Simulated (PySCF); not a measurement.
# SiAs at other levels of theory

Aim: see what other levels and later steps give for SiAs.

The runs use PySCF 2.14.0; method and basis as typed in the scripts.

2 further runs of the same task are left out: 2 that didn't finish.

## Step 1: The starting structure

SiAs: 2 atoms, charge 0, spin multiplicity 2.

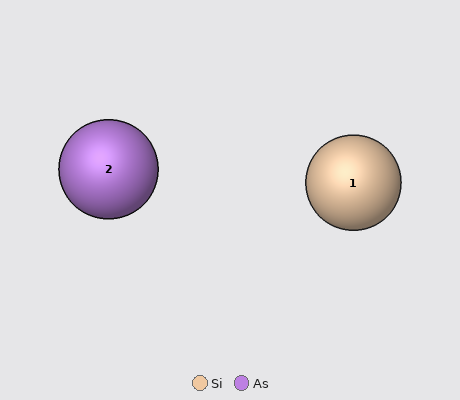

Start geometry, drawn with silicon light orange, arsenic purple; atoms are numbered from 1 in the order of the file.

## Step 2: The base run

File input.py:

```python
from pyscf import gto, scf
from pyscf.geomopt.geometric_solver import optimize

mol = gto.M(
    atom='Si 0 0 0; As 0 0 2.633',
    basis='x2c-svpall',
    charge=0,
    spin=1,
    verbose=4,
)
mf = scf.UHF(mol)
mf = mf.sfx2c1e()
mf = mf.newton()
mf.kernel()
mol_eq = optimize(mf, maxsteps=30)
print('optimised geometry (angstrom)')
print(mol_eq.tostring('raw'))
print('orbital energies (hartree):', [e[max(0, n-3):n+3].round(4) for e, n in zip(mf.mo_energy, mol.nelec)])
```

On the command line:

```
$ OMP_NUM_THREADS=1 python input.py
```

What it wrote:

```text
PySCF version 2.14.0

[INPUT] verbose = 4
[INPUT] num. atoms = 2
[INPUT] num. electrons = 47
[INPUT] charge = 0
[INPUT] spin (= nelec alpha-beta = 2S) = 1
[INPUT] symmetry False subgroup None
[INPUT] Mole.unit = angstrom
[INPUT] Symbol           X                Y                Z      unit          X                Y                Z       unit  Magmom
[INPUT]  1 Si     0.000000000000   0.000000000000   0.000000000000 AA    0.000000000000   0.000000000000   0.000000000000 Bohr   0.0
[INPUT]  2 As     0.000000000000   0.000000000000   2.633000000000 AA    0.000000000000   0.000000000000   4.975648885980 Bohr   0.0

nuclear repulsion = 92.8522109551994
number of shells = 6
number of NR pGTOs = 110
number of NR cGTOs = 50
basis = x2c-svpall
ecp = {}

******** <class 'pyscf.soscf.newton_ah.SecondOrdersfX2C1eUHF'> ********
method = SecondOrdersfX2C1eUHF
initial guess = minao
damping factor = 0
level_shift factor = 0
DIIS = <class 'pyscf.scf.diis.CDIIS'>
diis_start_cycle = 1
diis_space = 8
diis_damp = 0
SCF conv_tol = 1e-09
SCF conv_tol_grad = None
SCF max_cycles = 50
direct_scf = True
direct_scf_tol = 1e-13
number electrons alpha = 24  beta = 23

******** <class 'pyscf.x2c.sfx2c1e.SpinFreeX2CHelper'> ********
approx = 1e
xuncontract = 1
******** <class 'pyscf.x2c.sfx2c1e.sfX2C1eUHF'> Newton solver flags ********
SCF tol = 1e-09
conv_tol_grad = None
max. SCF cycles = 50
direct_scf = True
direct_scf_tol = 1e-13
max_cycle_inner = 12
max_stepsize = 0.05
ah_start_tol = 1e+09
ah_level_shift = 0
ah_conv_tol = 1e-12
ah_lindep = 1e-14
ah_start_cycle = 1
ah_max_cycle = 40
ah_grad_trust_region = 2.5
kf_interval = 4
kf_trust_region = 5
canonicalization = True
Set conv_tol_grad to 3.16228e-05
[... the frontier-level lines of each cycle are left out ...]

Initial guess E= -2547.87935734171  |g|= 0.243073
macro= 0  E= -2547.9985693577  delta_E= -0.119212  |g|= 0.104762  3 KF 19 JK
macro= 1  E= -2548.00778339429  delta_E= -0.00921404  |g|= 0.00306488  4 KF 14 JK
macro= 2  E= -2548.00778387384  delta_E= -4.79546e-07  |g|= 5.01719e-05  2 KF 9 JK
macro= 3  E= -2548.00778387384  delta_E= 1.36424e-12  |g|= 3.61267e-06  1 KF 2 JK
Canonicalize SCF orbitals
macro X = 4  E=-2548.00778387384  |g|= 3.61267e-06  total 11 KF 49 JK
converged SCF energy = -2548.00778387384  <S^2> = 1.6893822  2S+1 = 2.7852341
Create scanner for <class 'pyscf.grad.uhf.Gradients'>
Create scanner for <class 'pyscf.soscf.newton_ah.SecondOrdersfX2C1eUHF'>
input.py

Current date and time:

#|     Arguments passed to driver run_optimizer():      |#
logIni                    <dir>
maxiter                   30
----------------------------------------------------------
Custom engine selected.
Bonds will be generated from interatomic distances less than 1.20 times sum of covalent radii
6 internal coordinates being used (instead of 6 Cartesians)
Internal coordinate system (atoms numbered from 1):
Distance 1-2
Translation-X 1-2
Translation-Y 1-2
Translation-Z 1-2
Rotation-A 1-2
Rotation-B 1-2
Rotation-C 1-2
> ===== Optimization Info: ====
> Job type: Energy minimization
> Maximum number of optimization cycles: 30
> Initial / maximum trust radius (Angstrom): 0.100 / 0.300
> Convergence Criteria:
> Will converge when all 5 criteria are reached:
>  |Delta-E| < 1.00e-06
>  RMS-Grad  < 3.00e-04
>  Max-Grad  < 4.50e-04
>  RMS-Disp  < 1.20e-03
>  Max-Disp  < 1.80e-03
> === End Optimization Info ===

Geometry optimization cycle 1
Cartesian coordinates (Angstrom)
 Atom        New coordinates             dX        dY        dZ
  Si   0.000000   0.000000   0.000000    0.000000  0.000000  0.000000
  As   0.000000   0.000000   2.633000    0.000000  0.000000  0.000000

WARN: Mole.unit (angstrom) is changed to Bohr

New geometry
   1 Si     0.000000000000   0.000000000000   0.000000000000 AA    0.000000000000   0.000000000000   0.000000000000 Bohr
   2 As     0.000000000000   0.000000000000   2.633000000000 AA    0.000000000000   0.000000000000   4.975648885980 Bohr

******** <class 'pyscf.scf.hf.SecondOrdersfX2C1eUHF_Scanner'> ********
method = SecondOrdersfX2C1eUHF_Scanner
initial guess = minao
damping factor = 0
level_shift factor = 0
DIIS = <class 'pyscf.scf.diis.CDIIS'>
diis_start_cycle = 1
diis_space = 8
diis_damp = 0
SCF conv_tol = 1e-09
SCF conv_tol_grad = None
SCF max_cycles = 50
direct_scf = True
direct_scf_tol = 1e-13
number electrons alpha = 24  beta = 23

******** <class 'pyscf.x2c.sfx2c1e.SpinFreeX2CHelper'> ********
approx = 1e
xuncontract = 1
******** <class 'pyscf.x2c.sfx2c1e.sfX2C1eUHF'> Newton solver flags ********
SCF tol = 1e-09
conv_tol_grad = None
max. SCF cycles = 50
direct_scf = True
direct_scf_tol = 1e-13
max_cycle_inner = 12
max_stepsize = 0.05
ah_start_tol = 1e+09
ah_level_shift = 0
ah_conv_tol = 1e-12
ah_lindep = 1e-14
ah_start_cycle = 1
ah_max_cycle = 40
ah_grad_trust_region = 2.5
kf_interval = 4
kf_trust_region = 5
canonicalization = True
Set conv_tol_grad to 3.16228e-05
Initial guess E= -2548.00778387385  |g|= 1.03141e-06
macro= 0  E= -2548.00778387385  delta_E= -2.27374e-12  |g|= 1.03141e-06  1 KF 2 JK
Canonicalize SCF orbitals
macro X = 1  E=-2548.00778387385  |g|= 1.03141e-06  total 2 KF 4 JK
converged SCF energy = -2548.00778387385  <S^2> = 1.6893834  2S+1 = 2.785235

******** <class 'pyscf.grad.rhf.Gradients_Scanner'> for <class 'pyscf.scf.hf.SecondOrdersfX2C1eUHF_Scanner'> ********
unit = Eh/Bohr
--------------- SecondOrdersfX2C1eUHF_Scanner gradients ---------------
         x                y                z
0 Si     0.0000000000     0.0000000000    -0.0324113111
1 As    -0.0000000000    -0.0000000000     0.0324113111
----------------------------------------------
cycle 1: E = -2548.00778387  dE = -2548.01  norm(grad) = 0.0458365
Step    0 : Gradient = 3.241e-02/3.241e-02 (rms/max) Energy = -2548.0077838739
Hessian Eigenvalues: 5.00000e-02 5.00000e-02 5.00000e-02 ... 5.00000e-02 5.00000e-02 7.05380e-02

Geometry optimization cycle 2
Cartesian coordinates (Angstrom)
 Atom        New coordinates             dX        dY        dZ
  Si  -0.000000  -0.000000   0.100000   -0.000000 -0.000000  0.100000
  As   0.000000   0.000000   2.533000    0.000000  0.000000 -0.100000
New geometry
   1 Si    -0.000000000014  -0.000000000003   0.100000000003 AA   -0.000000000026  -0.000000000006   0.188972612463 Bohr
   2 As     0.000000000014   0.000000000003   2.532999999997 AA    0.000000000026   0.000000000006   4.786676273517 Bohr

******** <class 'pyscf.scf.hf.SecondOrdersfX2C1eUHF_Scanner'> ********
method = SecondOrdersfX2C1eUHF_Scanner
initial guess = minao
damping factor = 0
level_shift factor = 0
DIIS = <class 'pyscf.scf.diis.CDIIS'>
diis_start_cycle = 1
diis_space = 8
diis_damp = 0
SCF conv_tol = 1e-09
SCF conv_tol_grad = None
SCF max_cycles = 50
direct_scf = True
[... 181 lines left out ...]
New geometry
   1 Si     0.000000000094   0.000000000085   0.188861928150 AA    0.000000000177   0.000000000160   0.356897319561 Bohr
   2 As    -0.000000000094  -0.000000000085   2.444138071848 AA   -0.000000000177  -0.000000000160   4.618751566416 Bohr

******** <class 'pyscf.scf.hf.SecondOrdersfX2C1eUHF_Scanner'> ********
method = SecondOrdersfX2C1eUHF_Scanner
initial guess = minao
damping factor = 0
level_shift factor = 0
DIIS = <class 'pyscf.scf.diis.CDIIS'>
diis_start_cycle = 1
diis_space = 8
diis_damp = 0
SCF conv_tol = 1e-09
SCF conv_tol_grad = None
SCF max_cycles = 50
direct_scf = True
direct_scf_tol = 1e-13
number electrons alpha = 24  beta = 23

******** <class 'pyscf.x2c.sfx2c1e.SpinFreeX2CHelper'> ********
approx = 1e
xuncontract = 1
******** <class 'pyscf.x2c.sfx2c1e.sfX2C1eUHF'> Newton solver flags ********
SCF tol = 1e-09
conv_tol_grad = None
max. SCF cycles = 50
direct_scf = True
direct_scf_tol = 1e-13
max_cycle_inner = 12
max_stepsize = 0.05
ah_start_tol = 1e+09
ah_level_shift = 0
ah_conv_tol = 1e-12
ah_lindep = 1e-14
ah_start_cycle = 1
ah_max_cycle = 40
ah_grad_trust_region = 2.5
kf_interval = 4
kf_trust_region = 5
canonicalization = True
Set conv_tol_grad to 3.16228e-05
Initial guess E= -2548.02380447399  |g|= 0.00464977
macro= 0  E= -2548.02388296963  delta_E= -7.84956e-05  |g|= 5.39131e-05  3 KF 12 JK
macro= 1  E= -2548.02388296963  delta_E= 2.72848e-12  |g|= 9.43102e-06  1 KF 2 JK
Canonicalize SCF orbitals
macro X = 2  E=-2548.02388296963  |g|= 9.43102e-06  total 5 KF 17 JK
converged SCF energy = -2548.02388296963  <S^2> = 1.3156223  2S+1 = 2.5024966

******** <class 'pyscf.grad.rhf.Gradients_Scanner'> for <class 'pyscf.scf.hf.SecondOrdersfX2C1eUHF_Scanner'> ********
unit = Eh/Bohr
--------------- SecondOrdersfX2C1eUHF_Scanner gradients ---------------
         x                y                z
0 Si     0.0000000000     0.0000000000    -0.0014546853
1 As    -0.0000000000    -0.0000000000     0.0014546853
----------------------------------------------
cycle 5: E = -2548.02388297  dE = -0.000261198  norm(grad) = 0.00205724
Step    4 : Displace = 1.607e-02/1.607e-02 (rms/max) Trust = 1.414e-01 (=) Grad = 1.455e-03/1.455e-03 (rms/max) E (change) = -2548.0238829696 (-2.612e-04) Quality = 1.225
Hessian Eigenvalues: 5.00000e-02 5.00000e-02 5.00000e-02 ... 5.00000e-02 5.00000e-02 9.16579e-02

Geometry optimization cycle 6
Cartesian coordinates (Angstrom)
 Atom        New coordinates             dX        dY        dZ
  Si   0.000000  -0.000000   0.193061   -0.000000 -0.000000  0.004199
  As  -0.000000   0.000000   2.439939    0.000000  0.000000 -0.004199
New geometry
   1 Si     0.000000000058  -0.000000000078   0.193061162790 AA    0.000000000110  -0.000000000148   0.364832722962 Bohr
   2 As    -0.000000000058   0.000000000078   2.439938837208 AA   -0.000000000110   0.000000000148   4.610816163014 Bohr

******** <class 'pyscf.scf.hf.SecondOrdersfX2C1eUHF_Scanner'> ********
method = SecondOrdersfX2C1eUHF_Scanner
initial guess = minao
damping factor = 0
level_shift factor = 0
DIIS = <class 'pyscf.scf.diis.CDIIS'>
diis_start_cycle = 1
diis_space = 8
diis_damp = 0
SCF conv_tol = 1e-09
SCF conv_tol_grad = None
SCF max_cycles = 50
direct_scf = True
direct_scf_tol = 1e-13
number electrons alpha = 24  beta = 23

******** <class 'pyscf.x2c.sfx2c1e.SpinFreeX2CHelper'> ********
approx = 1e
xuncontract = 1
******** <class 'pyscf.x2c.sfx2c1e.sfX2C1eUHF'> Newton solver flags ********
SCF tol = 1e-09
conv_tol_grad = None
max. SCF cycles = 50
direct_scf = True
direct_scf_tol = 1e-13
max_cycle_inner = 12
max_stepsize = 0.05
ah_start_tol = 1e+09
ah_level_shift = 0
ah_conv_tol = 1e-12
ah_lindep = 1e-14
ah_start_cycle = 1
ah_max_cycle = 40
ah_grad_trust_region = 2.5
kf_interval = 4
kf_trust_region = 5
canonicalization = True
Set conv_tol_grad to 3.16228e-05
Initial guess E= -2548.02388763503  |g|= 0.00124832
macro= 0  E= -2548.02389359566  delta_E= -5.96063e-06  |g|= 1.3939e-05  3 KF 11 JK
macro= 1  E= -2548.02389359566  delta_E= 0  |g|= 8.67026e-06  1 KF 2 JK
Canonicalize SCF orbitals
macro X = 2  E=-2548.02389359566  |g|= 8.67026e-06  total 5 KF 16 JK
converged SCF energy = -2548.02389359566  <S^2> = 1.3025058  2S+1 = 2.4919918

******** <class 'pyscf.grad.rhf.Gradients_Scanner'> for <class 'pyscf.scf.hf.SecondOrdersfX2C1eUHF_Scanner'> ********
unit = Eh/Bohr
--------------- SecondOrdersfX2C1eUHF_Scanner gradients ---------------
         x                y                z
0 Si     0.0000000000    -0.0000000000     0.0001260054
1 As    -0.0000000000     0.0000000000    -0.0001260054
----------------------------------------------
cycle 6: E = -2548.0238936  dE = -1.0626e-05  norm(grad) = 0.000178199
Step    5 : Displace = 4.199e-03/4.199e-03 (rms/max) Trust = 2.000e-01 (+) Grad = 1.260e-04/1.260e-04 (rms/max) E (change) = -2548.0238935957 (-1.063e-05) Quality = 0.921
Hessian Eigenvalues: 5.00000e-02 5.00000e-02 5.00000e-02 ... 5.00000e-02 5.00000e-02 9.95974e-02

Geometry optimization cycle 7
Cartesian coordinates (Angstrom)
 Atom        New coordinates             dX        dY        dZ
  Si  -0.000000   0.000000   0.192726   -0.000000  0.000000 -0.000335
  As   0.000000  -0.000000   2.440274    0.000000 -0.000000  0.000335
New geometry
   1 Si    -0.000000000028   0.000000000026   0.192726419005 AA   -0.000000000053   0.000000000049   0.364200148888 Bohr
   2 As     0.000000000028  -0.000000000026   2.440273580993 AA    0.000000000053  -0.000000000049   4.611448737088 Bohr

******** <class 'pyscf.scf.hf.SecondOrdersfX2C1eUHF_Scanner'> ********
method = SecondOrdersfX2C1eUHF_Scanner
initial guess = minao
damping factor = 0
level_shift factor = 0
DIIS = <class 'pyscf.scf.diis.CDIIS'>
diis_start_cycle = 1
diis_space = 8
diis_damp = 0
SCF conv_tol = 1e-09
SCF conv_tol_grad = None
SCF max_cycles = 50
direct_scf = True
direct_scf_tol = 1e-13
number electrons alpha = 24  beta = 23

******** <class 'pyscf.x2c.sfx2c1e.SpinFreeX2CHelper'> ********
approx = 1e
xuncontract = 1
******** <class 'pyscf.x2c.sfx2c1e.sfX2C1eUHF'> Newton solver flags ********
SCF tol = 1e-09
conv_tol_grad = None
max. SCF cycles = 50
direct_scf = True
direct_scf_tol = 1e-13
max_cycle_inner = 12
max_stepsize = 0.05
ah_start_tol = 1e+09
ah_level_shift = 0
ah_conv_tol = 1e-12
ah_lindep = 1e-14
ah_start_cycle = 1
ah_max_cycle = 40
ah_grad_trust_region = 2.5
kf_interval = 4
kf_trust_region = 5
canonicalization = True
Set conv_tol_grad to 3.16228e-05
Initial guess E= -2548.02389363502  |g|= 0.000100236
macro= 0  E= -2548.02389367372  delta_E= -3.86958e-08  |g|= 0.000100236  1 KF 6 JK
macro= 1  E= -2548.02389367372  delta_E= -1.36424e-12  |g|= 7.83303e-06  1 KF 2 JK
Canonicalize SCF orbitals
macro X = 2  E=-2548.02389367372  |g|= 7.83303e-06  total 3 KF 11 JK
converged SCF energy = -2548.02389367372  <S^2> = 1.3035575  2S+1 = 2.4928357

******** <class 'pyscf.grad.rhf.Gradients_Scanner'> for <class 'pyscf.scf.hf.SecondOrdersfX2C1eUHF_Scanner'> ********
unit = Eh/Bohr
--------------- SecondOrdersfX2C1eUHF_Scanner gradients ---------------
         x                y                z
0 Si    -0.0000000000     0.0000000000    -0.0000022754
1 As     0.0000000000    -0.0000000000     0.0000022754
----------------------------------------------
cycle 7: E = -2548.02389367  dE = -7.80615e-08  norm(grad) = 3.21784e-06
Step    6 : Displace = 3.347e-04/3.347e-04 (rms/max) Trust = 2.828e-01 (+) Grad = 2.275e-06/2.275e-06 (rms/max) E (change) = -2548.0238936737 (-7.806e-08) Quality = 0.979
Hessian Eigenvalues: 5.00000e-02 5.00000e-02 5.00000e-02 ... 5.00000e-02 5.00000e-02 9.95974e-02
Converged! =D

    #| If this code has benefited your research, please support us by citing: |#
    #| Wang, L.-P.; Song, C.C. (2016) "Geometry optimization made simple with |#
    #| translation and rotation coordinates", J. Chem, Phys. 144, 214108.     |#
    #|                                     |#
optimised geometry (angstrom)
Si         -0.00000000        0.00000000        0.19272642
As          0.00000000       -0.00000000        2.44027358
orbital energies (hartree): [array([-0.356 , -0.3514, -0.3192,  0.0161,  0.0615,  0.1137]), array([-0.5532, -0.3062, -0.3032, -0.0161,  0.0612,  0.0759])]
```

Run time: 13 s. Hardware: 1 thread of Arm Neoverse V2, shared host; peak memory 0.18 GiB.

In short: at the starting geometry E(SCF) = -2548.007784 Eh, 4 macro-iterations, ⟨S²⟩ = 1.689, optimised bond 2.248 Å in 7 steps; the optimisation lowers the energy by 0.438 eV.

⟨S²⟩ = 1.69 against 0.75 for a pure state: the determinant is spin-contaminated.

The steps of the relaxation:

| step | energy from step 1 (hartree) |
| --- | --- |
| 1 | 0.000000 |
| 2 | -0.011258 |
| 3 | -0.014140 |
| 4 | -0.015838 |
| 5 | -0.016099 |
| 6 | -0.016110 |
| 7 | -0.016110 |

The bond:

```csv
bond,before (Å),after (Å),change (Å)
Si1–As2,2.633,2.248,-0.385
```

## Step 3: Gradient

Edit 1 changes step after the SCF: optimize → gradient.

File input.py:

```python
from pyscf import gto, scf

mol = gto.M(
    atom='Si 0 0 0; As 0 0 2.633',
    basis='x2c-svpall',
    charge=0,
    spin=1,
    verbose=4,
)
mf = scf.UHF(mol)
mf = mf.sfx2c1e()
mf = mf.newton()
mf.kernel()
mf.nuc_grad_method().kernel()
mf.dip_moment()
print('orbital energies (hartree):', [e[max(0, n-3):n+3].round(4) for e, n in zip(mf.mo_energy, mol.nelec)])
```

On the command line:

```
$ OMP_NUM_THREADS=1 python input.py
```

What it wrote:

```text
[... 65 set-up lines left out, the same as in an earlier log ...]
macro= 0  E= -2547.9985693577  delta_E= -0.119212  |g|= 0.104762  3 KF 19 JK
macro= 1  E= -2548.00778339429  delta_E= -0.00921404  |g|= 0.00306488  4 KF 14 JK
macro= 2  E= -2548.00778387384  delta_E= -4.79546e-07  |g|= 5.01719e-05  2 KF 9 JK
macro= 3  E= -2548.00778387384  delta_E= 1.36424e-12  |g|= 3.61267e-06  1 KF 2 JK
Canonicalize SCF orbitals
macro X = 4  E=-2548.00778387384  |g|= 3.61267e-06  total 11 KF 49 JK
converged SCF energy = -2548.00778387384  <S^2> = 1.6893822  2S+1 = 2.7852341

******** <class 'pyscf.grad.uhf.Gradients'> for <class 'pyscf.soscf.newton_ah.SecondOrdersfX2C1eUHF'> ********
unit = Eh/Bohr
--------------- SecondOrdersfX2C1eUHF gradients ---------------
         x                y                z
0 Si     0.0000000000     0.0000000000    -0.0324111499
1 As    -0.0000000000    -0.0000000000     0.0324111499
----------------------------------------------
Dipole moment(X, Y, Z, Debye):  0.00000,  0.00000, -0.86366
orbital energies (hartree): [array([-0.356 , -0.3514, -0.3192,  0.0161,  0.0615,  0.1137]), array([-0.5532, -0.3062, -0.3032, -0.0161,  0.0612,  0.0759])]
```

Run time: 2.6 s. Hardware: 1 thread of Arm Neoverse V2, shared host.

This run: E(SCF) = -2548.007784 Eh (no change), 4 macro-iterations, ⟨S²⟩ = 1.689, μ = 0.86 D, gradient on the second atom 0.0324 Eh/bohr.

The bond length is a typed value, not an optimised one.

[end of part 1 of 3]
